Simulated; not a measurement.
# C3H6S: rigid scan of one bond length from a Python script

How does the energy of C3H6S change as one bond is stretched? The task is a rigid scan of one bond length, for C3H6S. SMILES: C=CCS.

All numbers are computed with an electronic-structure code, driven from Python. Level of theory: MP2/def2-SVP.

## 1. The system

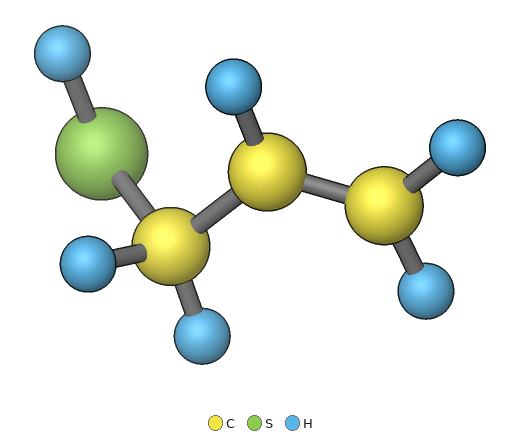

The structure that the script starts from, seen from a chosen angle (carbon yellow, sulfur green, hydrogen blue).

The script holds or builds the structure itself.

## 2. Script

The input, scan_c3h6s.py:

```python
import dft as az
import matplotlib.pyplot as plt
import numpy as np

BASIS = "def2-SVP"
METHOD = "mp2"


def main() -> None:
    geometry_ang = [
        ("C", (-1.2985, 0.7949, -0.4834)),
        ("C", (-0.1999, 0.541, 0.1236)),
        ("C", (0.7152, -0.5297, -0.3295)),
        ("S", (0.9004, -1.8187, 0.9399)),
        ("H", (-1.6812, 0.2845, -1.3878)),
        ("H", (-1.9859, 1.654, -0.1305)),
        ("H", (0.1189, 1.1323, 0.9986)),
        ("H", (0.4736, -0.9648, -1.2695)),
        ("H", (1.7515, -0.0922, -0.4165)),
        ("H", (1.289, -1.0524, 1.9582)),
    ]
    molecule = az.Crystal.molecule()
    for symbol, xyz in geometry_ang:
        molecule = molecule.atom(symbol, xyz)

    symbols = [site.symbol for site in molecule.cartesian_sites]
    start = np.array([site.position_ang for site in molecule.cartesian_sites])
    axis = (start[8] - start[2]) / np.linalg.norm(start[8] - start[2])
    moving = [8]
    lengths, energies = [0.993, 1.038, 1.083, 1.128, 1.173, 1.218, 1.264, 1.331], []
    for length in lengths:
        xyz = start.copy()
        xyz[moving] += (length - np.linalg.norm(start[8] - start[2])) * axis
        point = az.Crystal.molecule()
        for symbol, place in zip(symbols, xyz):
            point = point.atom(symbol, place.tolist())
        base = (
            point.calculation()
            .basis(gaussian=BASIS)
            .correlation(METHOD)
        )
        summary = base.run(threads=1, backend="cpu").report
        energies.append(summary["free_energy_ev"])
        print(f"r = {length:6.3f} A  E = {energies[-1]:.5f} eV  <S^2> = {abs(summary['mean_field']['state']['spin_squared']):.3f}")

    fit = np.polynomial.Polynomial.fit(lengths, np.array(energies) - min(energies), 4).convert()
    roots = [r.real for r in fit.deriv().roots() if abs(r.imag) < 1e-9 and fit.deriv(2)(r.real) > 0]
    r_e = min(roots, key=lambda r: abs(r - lengths[int(np.argmin(energies))]))
    print(f"minimum of the fit at {r_e:.4f} A, force constant {fit.deriv(2)(r_e):.2f} eV/A^2")
    plt.figure(figsize=(4.5, 3))
    plt.plot(lengths, np.array(energies) - min(energies), "o-")
    plt.xlabel("bond length (A)")
    plt.ylabel("E - E(min) (eV)")
    plt.tight_layout()
    plt.savefig("scan.png", dpi=100)


if __name__ == "__main__":
    main()
```

## 3. The run

Run with:

```
> python scan_c3h6s.py
```

What it wrote:

```text
r =  0.993 A  E = -14011.40237 eV  <S^2> = 0.000
r =  1.038 A  E = -14011.57252 eV  <S^2> = 0.000
r =  1.083 A  E = -14011.64469 eV  <S^2> = 0.000
r =  1.128 A  E = -14011.64103 eV  <S^2> = 0.000
r =  1.173 A  E = -14011.57916 eV  <S^2> = 0.000
r =  1.218 A  E = -14011.47306 eV  <S^2> = 0.000
r =  1.264 A  E = -14011.33041 eV  <S^2> = 0.000
r =  1.331 A  E = -14011.07945 eV  <S^2> = 0.000
minimum of the fit at 1.1026 A, force constant 33.53 eV/A^2
```

Run time: 9.1 s. Hardware: 1 thread of Arm Neoverse V2, shared host; peak memory 0.25 GiB.

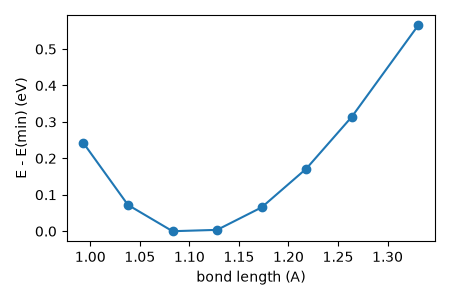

The script's own figure, scan.png.

Lines on the test bed's own set-up are left out of the output.

## 4. The engine's runs

One row for each of the 8 runs:

| run | distance (Å) | energy from run 3 (eV) | iterations in all | CPU time (s) |
| --- | --- | --- | --- | --- |
| 1 | 0.99 | 0.2423 | 11 | 0.97 |
| 2 | 1.04 | 0.0722 | 11 | 0.96 |
| 3 | 1.08 | 0.0000 | 11 | 0.97 |
| 4 | 1.13 | 0.0037 | 11 | 0.97 |
| 5 | 1.17 | 0.0655 | 11 | 0.97 |
| 6 | 1.22 | 0.1716 | 11 | 0.97 |
| 7 | 1.26 | 0.3143 | 11 | 0.97 |
| 8 | 1.33 | 0.5652 | 11 | 1 |

## 5. What came out

| quantity | value |
| --- | --- |
| bond length at the fit's minimum | 1.1026 Å |
| runs compared | 8 |
| range of energy | 0.565 eV |
| lowest point, distance (Å) | 1.08 |

In words: The lowest point, at 1.08, lies inside the range. The ends stand 0.242 and 0.565 eV above it. The distance scanned is the script's pair 2, 8. Notes:
- The rest of the molecule is held rigid at a force-field or estimated start geometry, and the basis set is modest; single-reference methods fail as a bond breaks.
- The orbitals are restricted, so S² is zero by construction.
